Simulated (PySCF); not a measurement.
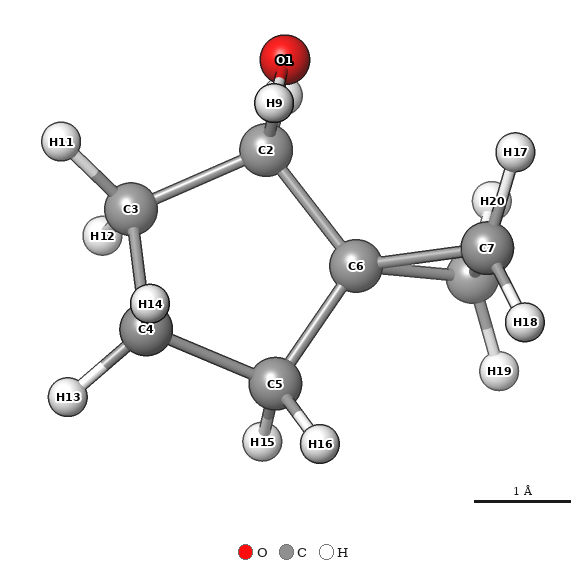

*The structure as given in the input (ball-and-stick view, seen at a tilt; atoms are numbered from 1 in the order of the input).*

C7H12O: NMR shielding calculation

C7H12O, computed with GIAO PBE0/pcSseg-1 NMR shielding, non-relativistic, IEF-PCM cyclohexane (PySCF 2.14.0).

The geometry comes from this level: GFN2-xTB. Figures and captions count atoms from 1; the log counts them from 0 in places.

The input
```
{"job": {"xc": "PBE0", "basis": "pcSseg-1", "solvent": "cyclohexane", "kind": "nmr", "pop": true}, "charge": 0, "multiplicity": 1}
O     -0.441822     2.138213     0.022057
C     -0.416924     0.907123    -0.665238
C     -1.746740     0.143882    -0.545924
C     -1.556248    -0.750377     0.677748
C     -0.113957    -1.238167     0.533036
C      0.623648    -0.066996    -0.101871
C      1.887841     0.475580     0.496633
C      1.934776    -0.277717    -0.797606
H     -0.602528     1.957625     0.955283
H     -0.199599     1.182324    -1.701133
H     -2.586756     0.830545    -0.450223
H     -1.895292    -0.469495    -1.434659
H     -2.272796    -1.569596     0.710312
H     -1.667775    -0.166460     1.594205
H     -0.080997    -2.103023    -0.134030
H      0.323067    -1.531492     1.487688
H      2.038508     1.544423     0.465984
H      2.282716     0.000340     1.382642
H      2.354362    -1.273102    -0.795363
H      2.131367     0.277049    -1.702577
```

The first line tells a small driver script what to run in PySCF; the rest is the geometry in Å.

Launched with:
```bash
OMP_NUM_THREADS=1 python <driver script> task.json out
```

What the program printed
```
coarse grid: 16128 points
cycle   1  E = -348.5599865713  dE =  1.202e+00  |g| = 6.652e-01  |ddm| = 3.931e+00
cycle   2  E = -348.5108033768  dE =  4.918e-02  |g| = 8.648e-01  |ddm| = 1.265e+00
cycle   3  E = -348.6509696181  dE = -1.402e-01  |g| = 7.898e-02  |ddm| = 7.784e-01
cycle   4  E = -348.6519763696  dE = -1.007e-03  |g| = 3.534e-02  |ddm| = 8.907e-02
cycle   5  E = -348.6522569652  dE = -2.806e-04  |g| = 6.152e-03  |ddm| = 3.698e-02
cycle   6  E = -348.6522638222  dE = -6.857e-06  |g| = 2.487e-03  |ddm| = 8.564e-03
final grid: 154128 points
cycle   7  E = -348.7125134695  dE = -5.378e-05  |g| = 1.201e-02  |ddm| = 4.498e-02
cycle   8  E = -348.7124830477  dE =  3.042e-05  |g| = 1.704e-02  |ddm| = 2.659e-02
cycle   9  E = -348.7125469616  dE = -6.391e-05  |g| = 1.308e-03  |ddm| = 1.564e-02
cycle  10  E = -348.7125473056  dE = -3.441e-07  |g| = 2.422e-04  |ddm| = 1.132e-03
cycle  11  E = -348.7125473169  dE = -1.127e-08  |g| = 5.705e-05  |ddm| = 2.576e-04
cycle  12  E = -348.7125473174  dE = -5.355e-10  |g| = 2.516e-05  |ddm| = 7.193e-05
```

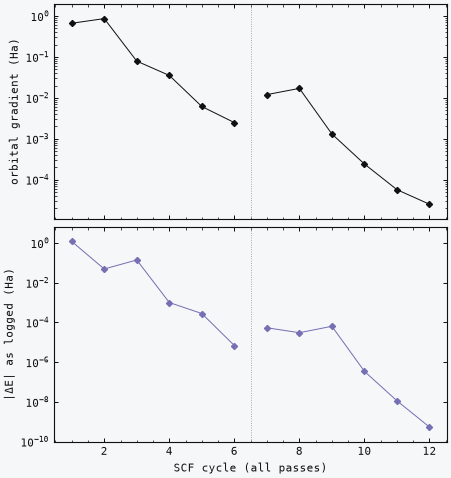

*Convergence of the self-consistent field: orbital gradient and size of the energy change against the SCF cycle. The dotted line marks the change from a coarse to the final integration grid.*

The first 6 cycles use a coarse grid, the final grid takes over at cycle 7, and the field converges after 12 cycles in all.

```
converged SCF energy = -348.7125473174

GIAO shielding tensors (ppm)
atom      isotropic    diamagn.    paramagn.     s11        s22        s33       span
  0 O      257.925     392.538    -134.613    226.232    246.917    300.626     74.394
  1 C      103.864     241.550    -137.687     85.845    104.526    121.221     35.376
  2 C      145.587     249.286    -103.699    119.801    149.879    167.081     47.280
  3 C      159.448     248.937     -89.489    134.041    166.995    177.308     43.267
  4 C      146.828     244.611     -97.783    115.006    152.368    173.109     58.103
  5 C      156.802     251.818     -95.016    122.617    136.238    211.549     88.932
  6 C      173.295     251.216     -77.921    140.183    176.101    203.599     63.416
  7 C      170.305     251.855     -81.550    136.745    176.408    197.762     61.017
  8 H       30.845      34.319      -3.474     23.511     29.807     39.217     15.706
  9 H       28.085      31.375      -3.290     24.774     27.100     32.380      7.605
 10 H       29.809      30.198      -0.389     25.711     27.092     36.624     10.913
 11 H       29.703      30.988      -1.285     25.772     27.156     36.180     10.408
 12 H       29.939      29.589       0.350     25.236     26.703     37.879     12.642
 13 H       29.907      31.400      -1.493     26.492     27.133     36.096      9.605
 14 H       29.838      30.929      -1.091     23.925     29.074     36.516     12.591
 15 H       30.181      31.080      -0.899     24.999     29.082     36.461     11.462
 16 H       30.638      31.305      -0.667     24.994     28.022     38.897     13.903
 17 H       31.317      31.514      -0.197     25.764     27.902     40.285     14.521
 18 H       31.132      31.461      -0.329     25.474     27.814     40.108     14.634
 19 H       30.908      31.515      -0.607     25.046     27.991     39.688     14.642
```

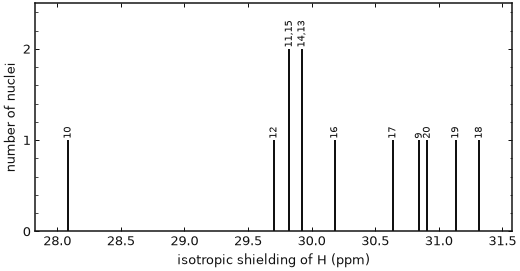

*Isotropic shieldings of the hydrogen nuclei in this fixed geometry, labelled by atom number; shielding grows to the right, so chemical shift grows to the left.*

The least shielded is H10 (28.1 ppm), the most shielded H18 (31.3 ppm).

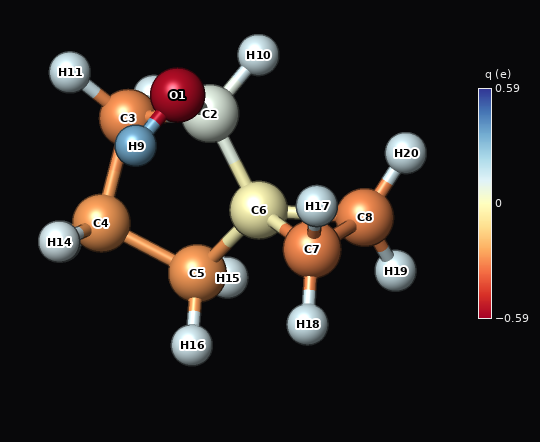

*IAO charges, as the colour of each atom (ball-and-stick view, seen at a tilt; atoms are numbered from 1 in the order of the input).*

By element: O −0.56, C −0.30 to +0.09 and H +0.12 to +0.35 e.

Results in brief

| quantity | value |
| --- | --- |
| outcome | converged |
| total energy | −348.712547 hartree |
| HOMO | −7.46 eV |
| LUMO | 1.33 eV |
| dipole moment | 1.88 D |
| isotropic shielding, O | 257.9 ppm |
| isotropic shielding, C | 103.9 to 173.3 ppm |
| isotropic shielding, H | 28.1 to 31.3 ppm |
| hardware | 1 CPU thread, shared host |
| wall time | 27 s |
| peak memory | 1 GiB |

Hardware used: one thread of AMD EPYC 7B13. The machine was shared with other jobs.
